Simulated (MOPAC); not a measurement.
## B2SiNH6F: property calculation

- system: B2SiNH6F
- method: PM6-D3H4, closed shell, dispersion D3H4, in an applied electric field, COSMO solvent thf (MOPAC 23.2.5)

The geometry comes from this level: GFN2-xTB.

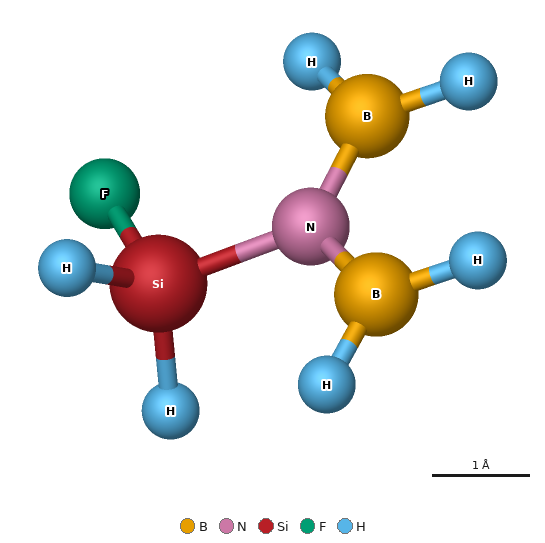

*The structure (ball-and-stick view, seen at a tilt).*

### Input (b2fh6nsi.mop)
```
PM6-D3H4 EPS=7.43 1SCF SUPER DENSITY FIELD=(0.1,1.0,-0.5) AUX(PRECISION=6) T=10M THREADS=1
B2FH6NSi

B     0.000000  0    0.000000  0    0.000000  0   0   0   0
N     1.426138  1    0.000000  0    0.000000  0   1   0   0
B     1.422993  1  120.795610  1    0.000000  0   2   1   0
Si    1.760127  1  117.666210  1 -179.968320  1   2   3   1
F     1.605171  1  108.699140  1 -179.197490  1   4   2   3
H     1.168877  1  119.234540  1   -0.059240  1   1   2   3
H     1.169042  1  120.925720  1  179.980580  1   1   6   2
H     1.172560  1  119.009720  1  179.633620  1   3   2   1
H     1.167669  1  120.959070  1 -179.959690  1   3   8   2
H     1.455442  1  104.768860  1 -118.211860  1   4   5   7
H     1.455415  1  117.866810  1  116.278690  1   4  10   5
```

Machine: 1 thread of Intel Xeon (Sapphire Rapids), 16 GiB of memory available, shared host.

Command:
```bash
mopac b2fh6nsi.mop
```

### Log
```
MOPAC v23.2.5
PM6-D3H4 CALCULATION RESULTS

 *  PM6-D3H4   - CORRECT DISPERSION AND HYDROGEN BOND TERMS USING THE D3H4 METHOD
 *  FIELD      - AN EXTERNAL ELECTRIC FIELD IS TO BE USED
 *  EPS=7.43   - USE COSMO IMPLICIT SOLVATION MODEL
 *  1SCF       - DO 1 SCF AND THEN STOP
 *  THREADS=1  - MULTI-THREADING NOT USED
 *  AUX        - OUTPUT AUXILIARY INFORMATION
 *  DENSITY    - FINAL DENSITY MATRIX TO BE PRINTED
 *  SUPER      - PRINT SUPERDELOCALIZABILITIES
PM6-D3H4 EPS=7.43 1SCF SUPER DENSITY FIELD=(0.1,1.0,-0.5) AUX(PRECISION=6) T=10M THREADS=1
 B2FH6NSi

  ATOM    CHEMICAL      BOND LENGTH      BOND ANGLE     TWIST ANGLE
 NUMBER    SYMBOL       (ANGSTROMS)      (DEGREES)       (DEGREES)
   (I)                     NA:I           NB:NA:I       NC:NB:NA:I       NA    NB    NC
     1       B          0.00000000       0.0000000       0.0000000        0     0     0
     2       N          1.42613800  *    0.0000000       0.0000000        1     0     0
     3       B          1.42299300  *  120.7956100  *    0.0000000        2     1     0
     4      Si          1.76012700  *  117.6662100  * -179.9683200  *     2     3     1
     5       F          1.60517100  *  108.6991400  * -179.1974900  *     4     2     3
     6       H          1.16887700  *  119.2345400  *   -0.0592400  *     1     2     3
     7       H          1.16904200  *  120.9257200  *  179.9805800  *     1     6     2
     8       H          1.17256000  *  119.0097200  *  179.6336200  *     3     2     1
     9       H          1.16766900  *  120.9590700  * -179.9596900  *     3     8     2
    10       H          1.45544200  *  104.7688600  * -118.2118600  *     4     5     7
    11       H          1.45541500  *  117.8668100  *  116.2786900  *     4    10     5

          CARTESIAN COORDINATES

    NO.       ATOM           X           Y           Z

     1         B          0.0000      0.0000      0.0000
     2         N          1.4261      0.0000      0.0000
     3         B          2.1547      1.2223      0.0000
     4        Si          2.3468     -1.5001      0.0009
     5         F          1.3203     -2.7340     -0.0206
     6         H         -0.5709      1.0200      0.0011
     7         H         -0.5817     -1.0141     -0.0007
     8         H          3.3267      1.1858      0.0066
     9         H          1.5855      2.2419     -0.0072
    10         H          3.0993     -1.6220     -1.2390
    11         H          3.0741     -1.6360      1.2542

           Empirical Formula: H6 N B2 Si F  =    11 atoms

      MOLECULAR POINT GROUP   :   Cs

      RHF CALCULATION, NO. OF DOUBLY OCCUPIED LEVELS = 14

          THE ELECTRIC FIELD IS   0.10000   1.00000  -0.50000 VOLTS/ANGSTROM

 -------------------------------------------------------------------------------
 PM6-D3H4 EPS=7.43 1SCF SUPER DENSITY FIELD=(0.1,1.0,-0.5) AUX(PRECISION=6) T=10M THREADS=1
 B2FH6NSi

     1SCF WAS SPECIFIED, SO BFGS WAS NOT USED
     SCF FIELD WAS ACHIEVED

                              PM6-D3H4 CALCULATION

          FINAL HEAT OF FORMATION =       -123.72463 KCAL/MOL =    -517.66385 KJ/MOL
          VAN DER WAALS AREA      =        131.91 SQUARE ANGSTROMS

          DIELECTRIC ENERGY       =         -0.11413 EV
          COSMO AREA              =        131.91 SQUARE ANGSTROMS
          COSMO VOLUME            =        125.96 CUBIC ANGSTROMS

          IONIZATION POTENTIAL    =          9.982436 EV
          HOMO LUMO ENERGIES (EV) =         -9.982 -1.053
          NO. OF FILLED LEVELS    =         14
          MOLECULAR WEIGHT        =         88.7580         POINT GROUP:  Cs

          MOLECULAR DIMENSIONS (Angstroms)

            Atom       Atom       Distance
            H     9    F     5     4.98294
            H     6    H    10     4.00048
            H     6    H    11     2.36422

          SCF CALCULATIONS        =          2

          WALL-CLOCK TIME         =      0.016 SECONDS
          COMPUTATION TIME        =      0.013 SECONDS

  ATOM    CHEMICAL      BOND LENGTH      BOND ANGLE     TWIST ANGLE
 NUMBER    SYMBOL       (ANGSTROMS)      (DEGREES)       (DEGREES)
   (I)                     NA:I           NB:NA:I       NC:NB:NA:I       NA    NB    NC
     1       B          0.00000000       0.0000000       0.0000000        0     0     0
     2       N          1.42613800  *    0.0000000       0.0000000        1     0     0
     3       B          1.42299300  *  120.7956100  *    0.0000000        2     1     0
     4      Si          1.76012700  *  117.6662100  * -179.9683200  *     2     3     1
     5       F          1.60517100  *  108.6991400  * -179.1974900  *     4     2     3
     6       H          1.16887700  *  119.2345400  *   -0.0592400  *     1     2     3
     7       H          1.16904200  *  120.9257200  *  179.9805800  *     1     6     2
     8       H          1.17256000  *  119.0097200  *  179.6336200  *     3     2     1
     9       H          1.16766900  *  120.9590700  * -179.9596900  *     3     8     2
    10       H          1.45544200  *  104.7688600  * -118.2118600  *     4     5     7
    11       H          1.45541500  *  117.8668100  *  116.2786900  *     4    10     5

                             CARTESIAN COORDINATES

   1    B        0.000000000     0.000000000     0.000000000
   2    N        1.426138000     0.000000000     0.000000000
   3    B        2.154677758     1.222349745     0.000000000
   4   Si        2.346801475    -1.500141686     0.000861940
   5    F        1.320256694    -2.733965155    -0.020571643
   6    H       -0.570862929     1.019994042     0.001054606
   7    H       -0.581686863    -1.014050832    -0.000708554
   8    H        3.326650196     1.185818099     0.006557218
   9    H        1.585517960     2.241887202    -0.007168729
  10    H        3.099267767    -1.621968203    -1.239002647
  11    H        3.074101209    -1.636035276     1.254177883

           Empirical Formula: H6 N B2 Si F  =    11 atoms

      MOLECULAR POINT GROUP   :   Cs

                  EIGENVALUES
 -38.83428 -29.99062 -19.69454 -18.66116 -16.37156 -14.59063 -14.18058 -13.87429
 -13.39572 -12.61731 -12.50702 -11.78992 -10.81084  -9.98244  -1.05285   0.74412
   0.93951   1.32537   1.75447   2.14241   2.47475   2.77167   2.96547   3.59163
   3.88203   4.45602   5.18833   5.42678   5.64767   6.20696   6.44019

           SUPERDELOCALIZABILITIES

 Mulliken electronegativity:        5.517644
 Parr & Pople absolute hardness:    4.464792
 Schuurmann MO shift alpha:        -5.517644

 Ehomo:                            -9.982436
 Elumo:                            -1.052852

  a   n        Dn(r)        De(r)   q(r) - Z(r)

  B   1    -0.645875    -0.359416    -2.973253
  N   2    -0.312580    -0.546479    -5.368242
  B   3    -0.724566    -0.329070    -3.125653
 Si   4    -1.759751    -0.469015    -3.412643
  F   5    -0.892140    -0.137083    -0.779537

 Total:    -4.334913    -1.841063

  a   n        piS(r)

  B   1    -0.179626
  N   2    -0.183220
  B   3    -0.199090
 Si   4    -0.283767
  F   5    -0.072933

 Total:    -0.918636

  a   n       homo-1         homo         lumo       lumo+1

  B   1    29.273643     1.118927    26.097263    57.508467
  N   2    14.423983     5.190249     3.320498    11.413928
  B   3     6.013246     1.504544    69.038791    11.276445
 Si   4     6.771095    39.301193     1.351994    19.351753
  F   5     2.674514    16.420588     0.997528    16.495325

              NET ATOMIC CHARGES AND DIPOLE CONTRIBUTIONS

  ATOM NO.   TYPE          CHARGE      No. of ELECS.   s-Pop       p-Pop       d-Pop
    1          B           0.026744        2.9733     1.10757     1.86568
    2          N          -0.368256        5.3683     1.51806     3.85019
    3          B          -0.125626        3.1256     1.09694     2.02869
    4         Si           0.587346        3.4127     1.10629     1.29324     1.01313
    5          F          -0.250048        7.2500     1.93364     5.31641
    6          H          -0.035321        1.0353     1.03532
    7          H           0.120140        0.8799     0.87986
    8          H           0.045712        0.9543     0.95429
    9          H          -0.023082        1.0231     1.02308
   10          H          -0.041165        1.0412     1.04116
   11          H           0.063555        0.9364     0.93644
 DIPOLE           X         Y         Z       TOTAL
 POINT-CHG.     1.854    -2.611     0.657     3.269
 HYBRID        -0.916     0.482    -0.073     1.037
 SUM            0.938    -2.129     0.584     2.399

                     DENSITY MATRIX IS

               S  B  1   PX  B  1   PY  B  1   PZ  B  1    S  N  2   PX  N  2
 ------------------------------------------------------------------------------
  S  B    1   1.107574
 PX  B    1  -0.143811   0.727986
 PY  B    1  -0.047998   0.039539   0.942038
 PZ  B    1  -0.021261   0.006826   0.002555   0.195658
  S  N    2   0.199950   0.439212   0.018921   0.002703   1.518064
 PX  N    2  -0.459022  -0.647476  -0.007102   0.006471   0.030635   1.212589
 PY  N    2   0.039216   0.034320   0.137327  -0.000904  -0.092117  -0.080559
 PZ  N    2   0.001780  -0.000420  -0.003473   0.520476  -0.004478  -0.001495
  S  B    3   0.009876  -0.017888  -0.043304   0.000345   0.206082   0.208669
 PX  B    3   0.016072   0.036950   0.002258  -0.003050  -0.221390  -0.061294
 PY  B    3  -0.010696   0.074681   0.014435   0.001876  -0.355187  -0.325485
 PZ  B    3   0.002174   0.002058   0.003495   0.251000   0.002888  -0.003500
  S Si    4   0.018487   0.000777  -0.018778  -0.001125   0.180500   0.170785
 PX Si    4  -0.050673   0.001499   0.063002  -0.002630  -0.234394  -0.034796
 PY Si    4  -0.020076  -0.056797   0.012689   0.004213   0.318063   0.245092
 PZ Si    4   0.003128   0.004018  -0.000819   0.054532  -0.004643  -0.003934
 X2 Si    4   0.055680   0.090728  -0.025736  -0.001791  -0.112731  -0.206951
 XZ Si    4   0.000871   0.002250   0.001417  -0.078532  -0.004154  -0.001053
 Z2 Si    4   0.030293   0.038138   0.001129  -0.002656  -0.142341  -0.115156
 YZ Si    4   0.000194  -0.000700  -0.000481   0.089300   0.001927   0.001161
 XY Si    4   0.002471  -0.002131   0.014065  -0.000663  -0.181711  -0.073606
  S  F    5  -0.009711  -0.000141   0.007686   0.000489   0.004478   0.008573
 PX  F    5   0.021660   0.019383   0.000429   0.000034   0.009304  -0.016256
 PY  F    5  -0.028566   0.015311   0.015857   0.001517  -0.057734  -0.019906
 PZ  F    5  -0.000795  -0.000392   0.000572   0.002181   0.001007   0.000794
  S  H    6   0.571435  -0.356895   0.716376  -0.008601  -0.012378   0.075260
  S  H    7   0.607948  -0.361666  -0.671996  -0.012239  -0.053498   0.037964
  S  H    8   0.066718   0.086860   0.025124   0.000880  -0.036009  -0.039399
  S  H    9  -0.040598  -0.027215   0.017625   0.006266  -0.006397   0.009538
  S  H   10   0.025262   0.039364   0.002295   0.024116  -0.067411  -0.039285
  S  H   11   0.026268   0.039723   0.002824  -0.023778  -0.064882  -0.033239

              PY  N  2   PZ  N  2    S  B  3   PX  B  3   PY  B  3   PZ  B  3
 ------------------------------------------------------------------------------
 PY  N    2   1.244811
 PZ  N    2   0.006597   1.392791
  S  B    3   0.436420   0.000959   1.096940
 PX  B    3  -0.371073  -0.002300   0.071995   0.899054
 PY  B    3  -0.464272   0.000405   0.093431  -0.037687   0.806064
 PZ  B    3  -0.006043   0.670251  -0.020188   0.000297  -0.006006   0.323568
  S Si    4  -0.301416  -0.000285  -0.005524   0.008828  -0.002591  -0.000432
 PX Si    4   0.280834  -0.002533   0.056010  -0.010376  -0.079745  -0.003981
 PY Si    4  -0.244697   0.005259   0.061605   0.057613  -0.035889   0.003955
 PZ Si    4   0.006768   0.196619   0.002764  -0.002258  -0.003532   0.075770
 X2 Si    4   0.071983  -0.000381  -0.026013  -0.002345   0.047376  -0.000947
 XZ Si    4   0.001756  -0.172757   0.001080  -0.000980  -0.002030  -0.092829
 Z2 Si    4   0.172143   0.000246   0.009044  -0.041695  -0.017958  -0.002021
 YZ Si    4  -0.000126   0.236764   0.000617   0.000286  -0.000006   0.117281
 XY Si    4   0.277654   0.001295   0.069893  -0.010085  -0.076473  -0.001588
  S  F    5   0.008692   0.000578   0.010680   0.003566  -0.008425   0.000188
 PX  F    5   0.002027   0.001481   0.002996   0.007891   0.008277   0.001082
 PY  F    5   0.052102   0.000872   0.021239  -0.016038  -0.028738  -0.000223
 PZ  F    5  -0.001154  -0.014650   0.000270   0.000473  -0.000017  -0.016534
  S  H    6  -0.032304   0.003878  -0.052030   0.008439   0.030003   0.006643
  S  H    7  -0.006093   0.008612   0.081956  -0.059381  -0.071403  -0.000347
  S  H    8  -0.027646   0.009050   0.585801   0.786492  -0.027426  -0.003818
  S  H    9  -0.080634   0.007783   0.575652  -0.402202   0.687678  -0.011158
  S  H   10   0.064157   0.018605   0.012612  -0.027270  -0.030997   0.024110
  S  H   11   0.054043  -0.010168   0.014251  -0.027037  -0.031449  -0.022130

               S Si  4   PX Si  4   PY Si  4   PZ Si  4   X2 Si  4   XZ Si  4
 ------------------------------------------------------------------------------
  S Si    4   1.106287
 PX Si    4   0.154240   0.346463
 PY Si    4   0.008925  -0.067691   0.257181
 PZ Si    4   0.021626   0.014599  -0.004723   0.689592
 X2 Si    4   0.055961   0.057046  -0.010623   0.003960   0.155961
 XZ Si    4   0.026190   0.010218  -0.005276   0.340237   0.003510   0.331685
 Z2 Si    4   0.128798   0.233216  -0.028172   0.026214   0.103916   0.018042
 YZ Si    4  -0.005012  -0.005497   0.001778  -0.068970  -0.002428  -0.020326
 XY Si    4  -0.011974  -0.044797  -0.174333  -0.004500   0.016930  -0.000234
  S  F    5   0.096898  -0.178219  -0.209956  -0.002461  -0.029379   0.001504
 PX  F    5   0.192092  -0.024984  -0.339721  -0.011024  -0.371487   0.003125
 PY  F    5   0.279917  -0.373683  -0.074637  -0.013152   0.175416   0.009221
 PZ  F    5   0.001767  -0.009538  -0.009603   0.231666  -0.002916  -0.310700
  S  H    6   0.039722  -0.024911   0.068876  -0.001799  -0.043695  -0.001018
  S  H    7   0.007734  -0.060934  -0.003251   0.000663   0.014163  -0.002540
  S  H    8  -0.000723   0.039139   0.061424   0.001095   0.002660  -0.001497
  S  H    9   0.050625  -0.058508   0.032752  -0.000963  -0.005655  -0.001969
  S  H   10   0.567679   0.276619  -0.042280  -0.591764   0.108611  -0.387154
  S  H   11   0.582473   0.274598  -0.047949   0.574485   0.103663   0.380561

              Z2 Si  4   YZ Si  4   XY Si  4    S  F  5   PX  F  5   PY  F  5
 ------------------------------------------------------------------------------
 Z2 Si    4   0.196501
 YZ Si    4  -0.005184   0.095395
 XY Si    4  -0.051810   0.002128   0.233589
  S  F    5  -0.074025   0.001779   0.117817   1.933642
 PX  F    5  -0.219934   0.010299   0.221415  -0.095872   1.760973
 PY  F    5  -0.215078   0.009262   0.424831  -0.113664  -0.125741   1.686820
 PZ  F    5  -0.013404  -0.303170   0.011193  -0.002783  -0.002112  -0.001842
  S  H    6  -0.030567   0.001329  -0.022082   0.005493  -0.010361   0.010313
  S  H    7   0.004733   0.001618   0.008420  -0.005025  -0.010103  -0.008811
  S  H    8  -0.011210   0.002187   0.037798   0.006671   0.001751  -0.003278
  S  H    9  -0.017461   0.001509  -0.057744  -0.003041   0.002611  -0.013618
  S  H   10   0.209211   0.053296  -0.027327  -0.007779  -0.057564  -0.069131
  S  H   11   0.234450  -0.060597  -0.030308  -0.005977  -0.049678  -0.060696

              PZ  F  5    S  H  6    S  H  7    S  H  8    S  H  9    S  H 10
 ------------------------------------------------------------------------------
 PZ  F    5   1.868613
  S  H    6   0.000795   1.035321
  S  H    7  -0.000264  -0.089108   0.879860
  S  H    8  -0.000093   0.004969  -0.037437   0.954288
  S  H    9  -0.000057   0.045406  -0.003315  -0.103567   1.023082
  S  H   10   0.038195  -0.014981  -0.002939   0.001516  -0.008279   1.041165
  S  H   11  -0.030395  -0.014111  -0.005019  -0.000117  -0.007847  -0.113266

               S  H 11
 ------------------
  S  H   11   0.936445

          ATOMIC ORBITAL ELECTRON POPULATIONS

     Atom    s        px        py        pz      x^2-y^2     xz        z^2       yz        xy
    1  B   1.10757   0.72799   0.94204   0.19566
    2  N   1.51806   1.21259   1.24481   1.39279
    3  B   1.09694   0.89905   0.80606   0.32357
    4 Si   1.10629   0.34646   0.25718   0.68959   0.15596   0.33169   0.19650   0.09539   0.23359
    5  F   1.93364   1.76097   1.68682   1.86861
    6  H   1.03532
    7  H   0.87986
    8  H   0.95429
    9  H   1.02308
   10  H   1.04116
   11  H   0.93644

 *                    *
 * JOB ENDED NORMALLY *
 *                    *

 TOTAL JOB TIME:             0.02 SECONDS

 == MOPAC DONE ==
```

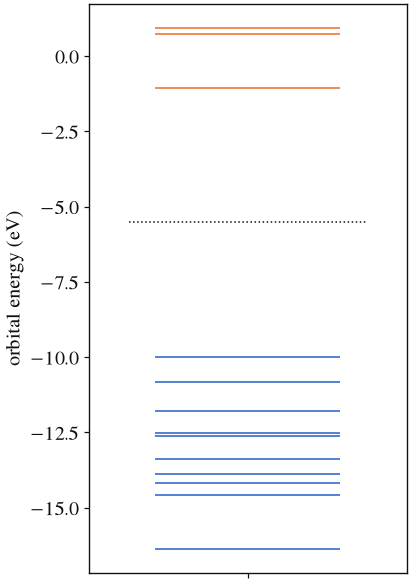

*Orbital energies near the frontier; the dotted line parts filled from empty levels, and levels within 0.02 eV of each other stand side by side.*

Highest filled −9.98 eV, lowest empty −1.05 eV, 8.93 eV apart.

### Results in brief

```tsv
quantity	value
outcome	converged
heat of formation	−123.72 kcal/mol
basis functions	31
HOMO	−9.98 eV
LUMO	−1.05 eV
dipole moment	2.40 D
peak memory	0.069 GiB
```

### Remarks

Settings chosen away from the usual ones: field. MOPAC's energies along a path are heats of formation.
